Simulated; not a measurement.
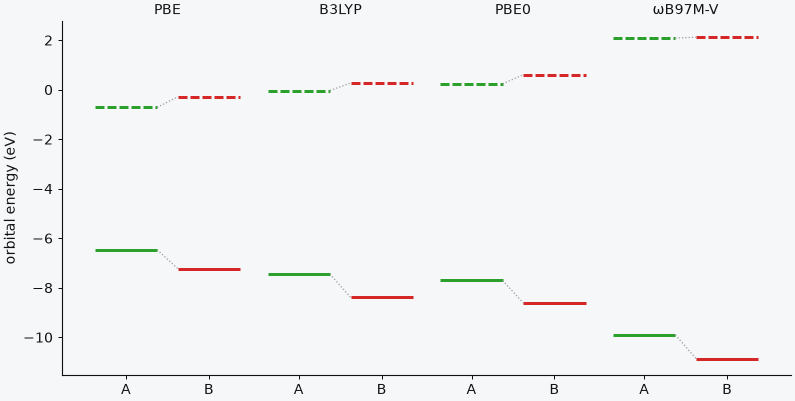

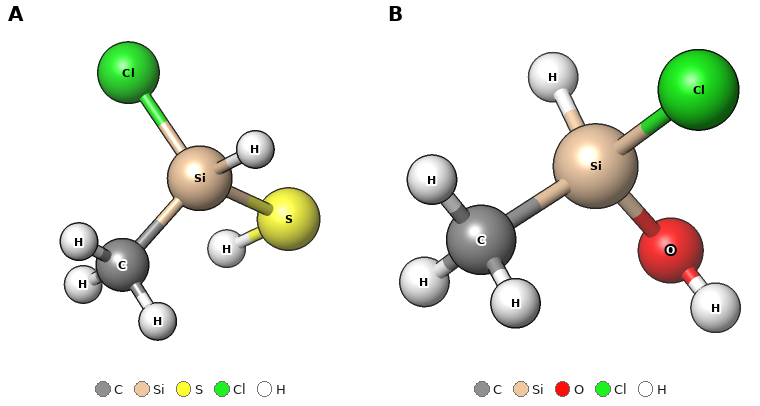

One change: A, CH₅ClSSi (SMILES C[Si@@H](S)Cl), becomes B, CH₅ClOSi (SMILES C[Si@H](O)Cl). SH on Si is replaced by OH. HOMO (solid) and LUMO (dashed) computed in def2-TZVPP at PBE0-D4/def2-TZVP geometries, both minima by their frequencies, gas phase. Empty levels above zero depend strongly on the basis.

**What does the change do to HOMO and LUMO?**

PBE: the HOMO falls by 0.77 eV, the LUMO rises by 0.43 eV, and the separation goes from 5.75 to 6.95 eV. B3LYP: the HOMO falls by 0.95 eV, the LUMO rises by 0.30 eV, and the separation goes from 7.41 to 8.66 eV. PBE0: the HOMO falls by 0.91 eV, the LUMO rises by 0.37 eV, and the separation goes from 7.94 to 9.22 eV. ωB97M-V: the HOMO falls by 0.96 eV, the LUMO rises by 0.03 eV, and the separation goes from 11.99 to 12.99 eV.

**Do the functionals agree on the effect?**

They agree on the direction for both levels; the HOMO shift lies between −0.96 and −0.77 eV and the LUMO shift between 0.03 and 0.43 eV, while the separations themselves differ by up to 6.2 eV between functionals.
